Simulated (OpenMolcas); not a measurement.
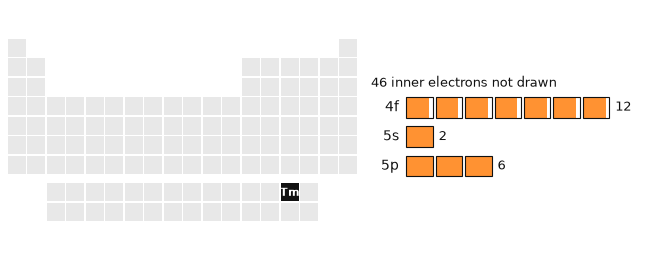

Left, the place of thulium in the periodic table; right, the outer shells of the leading configuration of the lowest level: a box for each of the 2l + 1 orbitals, shaded by the share of the shell that is filled, with the electron count at the right.

Multiconfigurational calculation for Tm³⁺ complex (part 1 of 2)

- system: Tm³⁺ with 8 ligands (F; cube, 2.428 Å), embedded in CaF2 by model potentials and point charges, whose field is part of the energies.
- method: state-averaged CASSCF, active space 12 electrons in the shell 4f, basis ANO-RCC-VDZP on the metal and ANO-RCC-VDZP on the ligands, DKH2 scalar Hamiltonian, spin-orbit coupling by RASSI with atomic mean-field integrals (OpenMolcas)

**Input**
```
&GATEWAY
Basis set
Tm.ANO-RCC-VDZP.
Tm1 0.0 0.0 0.0 Angstrom
End of basis
Basis set
F.ANO-RCC-VDZP.
L1 1.401806 1.401806 1.401806 Angstrom
L2 1.401806 1.401806 -1.401806 Angstrom
L3 1.401806 -1.401806 1.401806 Angstrom
L4 1.401806 -1.401806 -1.401806 Angstrom
End of basis
Basis set
Ca.EMB-AIMP.Pascual.0s.0s.ECP.CaF2.
PseudoCharge
* 21 symmetry-unique lattice sites within 7.6 angstrom
End of basis
Basis set
F.EMB-AIMP.Pascual.0s.0s.ECP.CaF2.
PseudoCharge
* 40 symmetry-unique lattice sites within 7.6 angstrom
End of basis
Symmetry
XYZ
AngMom=0.0 0.0 0.0
AMFI
RICD
XField
1348 Angstrom 0
* Evjen-weighted lattice charges
&SEWARD
&RASSCF
FileOrb=start.orb
Symmetry=1
Spin=3
nActEl=12 0 0
Inactive=35 32
Ras2=0 7
CIRoot=21 21 1
SDav=21
CIMx=300
Iter=150 100
PrWF=0.3
OrbListing=Nothing
MaxOrb=0
LevShft=1.0
>>> COPY $Project.JobIph JOB001
&RASSCF
FileOrb=start.orb
Symmetry=1
Spin=1
nActEl=12 0 0
Inactive=35 32
Ras2=0 7
CIRoot=28 28 1
SDav=28
CIMx=300
Iter=150 100
PrWF=0.3
OrbListing=Nothing
MaxOrb=0
CIOnly
LevShft=1.0
>>> COPY $Project.JobIph JOB002
&RASSI
NrOfJobIphs=2 21 27
1 2 3 4 5 6 7 8 9 10 11 12 13 14 15 16 17 18 19 20 21
1 2 3 4 5 6 7 8 9 10 11 12 13 14 15 16 17 18 19 20 21 22 23 24 25 26 27
IphNames
JOB001
JOB002
EJob
SpinOrbit
DIPRint=1.0
SOCoupling=1000.0
Subsets=2
Property=9
'ANGMOM' 1 'ANGMOM' 2 'ANGMOM' 3 'MLTPL  1' 1 'MLTPL  1' 2 'MLTPL  1' 3
'AMFI' 1 'AMFI' 2 'AMFI' 3
SOProperty=3
'ANGMOM' 1 'ANGMOM' 2 'ANGMOM' 3
```

The file start.orb holds starting orbitals from an earlier step. A driver script formed the levels outside the program, from RASSI's spin-orbit matrix and the active-space energies, averaged over the components of each term or state.

Hardware: 1 thread of Arm Neoverse V1, 24 GiB of memory available, shared host.

Run as:
```bash
OMP_NUM_THREADS=1 MOLCAS_MEM=2457 MOLCAS_PROJECT=a pymolcas a.inp > a.log  # once for each step of the input, in one work folder
```

**Log (extracts)**
```
--- SEWARD ---
Basis set label: TM.ANO-RCC...7S6P4D2F1G.

      Electronic valence basis set:
      ------------------
      Associated Effective Charge  69.000000 au
      Associated Actual Charge     69.000000 au
      Nuclear Model: Point charge

      Shell  nPrim  nBasis  Cartesian Spherical Contaminant
         s      25       7        X
         p      22       6        X
         d      15       4                 X
         f      11       2                 X
         g       4       1                 X
                  Relativistic Douglas-Kroll-Hess integrals:
                    - DKH order of Hamiltonian: 2
                    - DKH order of Properties : 0
                  Atomic mean-field integrals
--- RASSCF ---
Wave function specifications:
      -----------------------------

      Number of closed shell electrons         134
      Number of electrons in active shells      12
      Max number of holes in RAS1 space          0
      Max nr of electrons in RAS3 space          0
      Number of inactive orbitals               67
      Number of active orbitals                  7
      Number of secondary orbitals             106
      Spin quantum number                      1.0
      State symmetry                             1
Orbital specifications:
      -----------------------

      Symmetry species                           1   2
                                                ag  au
      Frozen orbitals                            0   0
      Inactive orbitals                         35  32
      Active orbitals                            0   7
      RAS1 orbitals                              0   0
      RAS2 orbitals                              0   7
      RAS3 orbitals                              0   0
      Secondary orbitals                        57  49
      Deleted orbitals                           0   0
      Number of basis functions                 92  88
      Number of CSFs                            21
      Number of root(s) required                21
      Iter CI   SX   CI       RASSCF       Energy    max ROT     max BLB   max BLB  Level Ln srch  Step   QN
          iter iter root      energy       change     param      element    value   shift minimum  type update
 Nr of preliminary CI iterations:   1
      Total energies have been shifted. Add               -14000.00 au
        1   1    8    0  -352.31286268    0.00E+00  -4.13E-02   34  41 2  4.17E-01*  1.75   0.00    SX    NO
        2   1    9    0  -352.99501670   -6.82E-01* -1.98E-02   38  45 2 -1.60E-01*  1.17   0.00    SX    NO
        3   1    8    0  -353.13444156   -1.39E-01* -1.28E-02   34  41 2  1.06E-01*  1.28   0.00    SX    NO
        4   1    8    0  -353.16992867   -3.55E-02* -9.83E-03   38  45 2 -7.59E-02*  1.11   0.00    SX    NO
        5   1    8    0  -353.18582797   -1.59E-02*  6.57E-03   34  41 2  5.38E-02*  1.19   1.03    QN   YES
        6   1    8    0  -353.19572243   -9.89E-03* -4.53E-03   34  41 2  2.40E-02*  1.14   1.74    LS   YES
        7   1    7    0  -353.19791337   -2.19E-03* -1.31E-03   10  47 2 -8.02E-03*  1.11   1.07    QN   YES
        8   1    7    0  -353.19827840   -3.65E-04* -1.04E-03   11  48 2 -4.07E-03*  1.11   1.81    LS   YES
        9   1    7    0  -353.19836965   -9.12E-05* -4.09E-04    9  52 2 -2.95E-03*  1.11   1.01    QN   YES
       10   1    7    0  -353.19841789   -4.82E-05* -2.28E-04   20  38 1  8.40E-04*  1.11   1.56    LS   YES
       11   1    7    0  -353.19842502   -7.13E-06* -2.09E-04   10  47 2  1.29E-03*  1.11   1.00    QN   YES
       12   1    6    0  -353.19843281   -7.79E-06*  2.09E-04   10  47 2  6.27E-04*  1.11   2.00    LS   YES
       13   1    6    0  -353.19843541   -2.60E-06* -6.85E-05   10  50 2  3.60E-04*  1.11   1.00    QN   YES
       14   1    6    0  -353.19843605   -6.40E-07*  5.15E-05   10  50 2  1.16E-04*  1.11   1.75    LS   YES
       15   1    5    0  -353.19843616   -1.16E-07*  9.55E-06   13  53 2 -1.63E-04*  1.11   0.88    QN   YES
       16   1    5    0  -353.19843623   -6.50E-08* -1.52E-05   13  53 2 -3.72E-05   1.11   1.48    QN   YES
       17   1    5    0  -353.19843625   -1.79E-08*  4.30E-06   13  53 2  1.58E-05   1.11   1.14    QN   YES
       18   1    4    0  -353.19843625    4.84E-10  -1.49E-06   13  53 2  7.85E-06   1.11   0.20    QN   YES
      Convergence after 18 iterations
       19   1    4    0  -353.19843625   -2.36E-10  -1.49E-06   13  53 2  2.19E-06   1.11   0.20    QN   YES
      Natural orbitals and occupation numbers for root  1
      sym 2:   1.848013   1.303974   1.848013   1.848013   1.303974   1.848013   2.000000
      Natural orbitals and occupation numbers for root  2
      sym 2:   1.303974   1.303974   2.000000   1.848013   1.848013   1.848013   1.848013
      Natural orbitals and occupation numbers for root  3
      sym 2:   2.000000   1.303974   1.303974   1.848013   1.848013   1.848013   1.848013
::    RASSCF root number  1 Total energy: -14353.23547667
::    RASSCF root number  2 Total energy: -14353.23547667
::    RASSCF root number  3 Total energy: -14353.23547667
::    RASSCF root number  4 Total energy: -14353.23480401
::    RASSCF root number  5 Total energy: -14353.23480401
::    RASSCF root number  6 Total energy: -14353.23480401
::    RASSCF root number  7 Total energy: -14353.23385003
::    RASSCF root number  8 Total energy: -14353.23385003
::    RASSCF root number  9 Total energy: -14353.23385003
::    RASSCF root number 10 Total energy: -14353.23384765
::    RASSCF root number 11 Total energy: -14353.23384765
::    RASSCF root number 12 Total energy: -14353.19853234
::    RASSCF root number 13 Total energy: -14353.19853234
::    RASSCF root number 14 Total energy: -14353.19853234
::    RASSCF root number 15 Total energy: -14353.19845984
::    RASSCF root number 16 Total energy: -14353.19845984
::    RASSCF root number 17 Total energy: -14353.19845984
::    RASSCF root number 18 Total energy: -14353.19790983
::    RASSCF root number 19 Total energy: -14353.06606246
::    RASSCF root number 20 Total energy: -14353.06606246
::    RASSCF root number 21 Total energy: -14353.06606246
--- RASSCF ---
Wave function specifications:
      -----------------------------

      Number of closed shell electrons         134
      Number of electrons in active shells      12
      Max number of holes in RAS1 space          0
      Max nr of electrons in RAS3 space          0
      Number of inactive orbitals               67
      Number of active orbitals                  7
      Number of secondary orbitals             106
      Spin quantum number                      0.0
      State symmetry                             1
Orbital specifications:
      -----------------------

      Symmetry species                           1   2
                                                ag  au
      Frozen orbitals                            0   0
      Inactive orbitals                         35  32
      Active orbitals                            0   7
      RAS1 orbitals                              0   0
      RAS2 orbitals                              0   7
      RAS3 orbitals                              0   0
      Secondary orbitals                        57  49
      Deleted orbitals                           0   0
      Number of basis functions                 92  88
      Number of CSFs                            28
      Number of root(s) required                28
      Iter CI   SX   CI       RASSCF       Energy    max ROT     max BLB   max BLB  Level Ln srch  Step   QN
          iter iter root      energy       change     param      element    value   shift minimum  type update
 Nr of preliminary CI iterations:   1
        1   1    0    0-14353.11366042    0.00E+00   0.00E+00   39  46 2 -7.74E-03*  0.00   0.00    SX    NO
      Natural orbitals and occupation numbers for root  1
      sym 2:   1.972325   0.878969   1.972325   1.734685   1.972325   1.734685   1.734685
      Natural orbitals and occupation numbers for root  2
      sym 2:   1.990319   1.250260   2.000000   1.250260   1.759421   1.759421   1.990319
      Natural orbitals and occupation numbers for root  3
      sym 2:   1.784845   1.475615   1.784845   2.000000   1.739540   1.475615   1.739539
::    RASSCF root number  1 Total energy: -14353.19566590
::    RASSCF root number  2 Total energy: -14353.19406085
::    RASSCF root number  3 Total energy: -14353.19406085
::    RASSCF root number  4 Total energy: -14353.19406085
::    RASSCF root number  5 Total energy: -14353.19291449
::    RASSCF root number  6 Total energy: -14353.19291449
::    RASSCF root number  7 Total energy: -14353.19273752
::    RASSCF root number  8 Total energy: -14353.19273752
::    RASSCF root number  9 Total energy: -14353.19273752
::    RASSCF root number 10 Total energy: -14353.10781690
::    RASSCF root number 11 Total energy: -14353.10781690
::    RASSCF root number 12 Total energy: -14353.10781690
::    RASSCF root number 13 Total energy: -14353.10670743
::    RASSCF root number 14 Total energy: -14353.10670743
::    RASSCF root number 15 Total energy: -14353.08109452
::    RASSCF root number 16 Total energy: -14353.08093505
::    RASSCF root number 17 Total energy: -14353.08093505
::    RASSCF root number 18 Total energy: -14353.08093505
::    RASSCF root number 19 Total energy: -14353.08076621
::    RASSCF root number 20 Total energy: -14353.08076621
::    RASSCF root number 21 Total energy: -14353.08076621
::    RASSCF root number 22 Total energy: -14353.07971122
::    RASSCF root number 23 Total energy: -14353.07970220
::    RASSCF root number 24 Total energy: -14353.07970220
::    RASSCF root number 25 Total energy: -14353.07970220
::    RASSCF root number 26 Total energy: -14353.07969816
::    RASSCF root number 27 Total energy: -14353.07969816
::    RASSCF root number 28 Total energy: -14352.85932578
```

(Continued in part 2.) Outcome of the run: converged.

Time and hardware: the OpenMolcas run behind this (21 atoms in its input) took 44 s of wall time on one thread of Arm Neoverse V1. The machine was shared with other jobs, which can slow a run.
